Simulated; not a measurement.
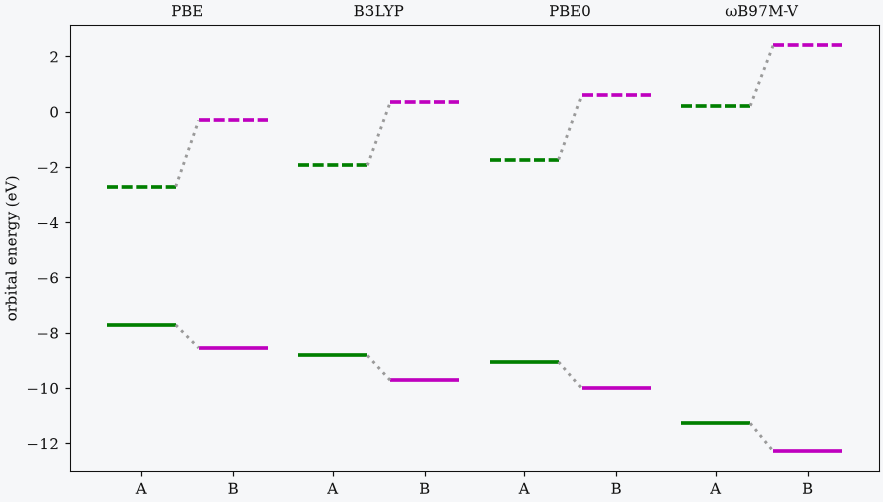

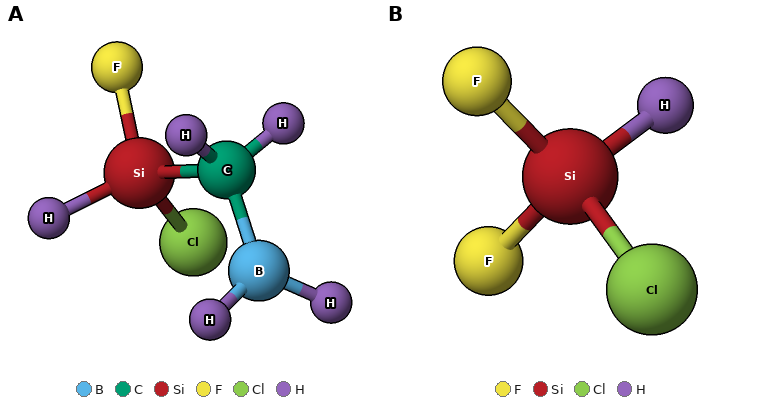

One change: A, CH₅BClFSi (SMILES BC[Si@@H](F)Cl), becomes B, SiHClF₂ (SMILES F[SiH](F)Cl). CH₄B (bound through C) on Si is replaced by F. HOMO (solid) and LUMO (dashed) computed in def2-TZVPP at PBE0-D4/def2-TZVP geometries, both minima by their frequencies, gas phase. Empty levels above zero depend strongly on the basis.

> What does the change do to HOMO and LUMO?

PBE: the HOMO falls by 0.83 eV, the LUMO rises by 2.39 eV, and the separation goes from 5.01 to 8.23 eV. B3LYP: the HOMO falls by 0.90 eV, the LUMO rises by 2.29 eV, and the separation goes from 6.88 to 10.07 eV. PBE0: the HOMO falls by 0.96 eV, the LUMO rises by 2.32 eV, and the separation goes from 7.33 to 10.60 eV. ωB97M-V: the HOMO falls by 1.01 eV, the LUMO rises by 2.19 eV, and the separation goes from 11.49 to 14.68 eV.

> Do the functionals agree on the effect?

They agree on the direction for both levels; the HOMO shift lies between −1.01 and −0.83 eV and the LUMO shift between 2.19 and 2.39 eV, while the separations themselves differ by up to 6.5 eV between functionals.

Note: one conformer of each flexible molecule.
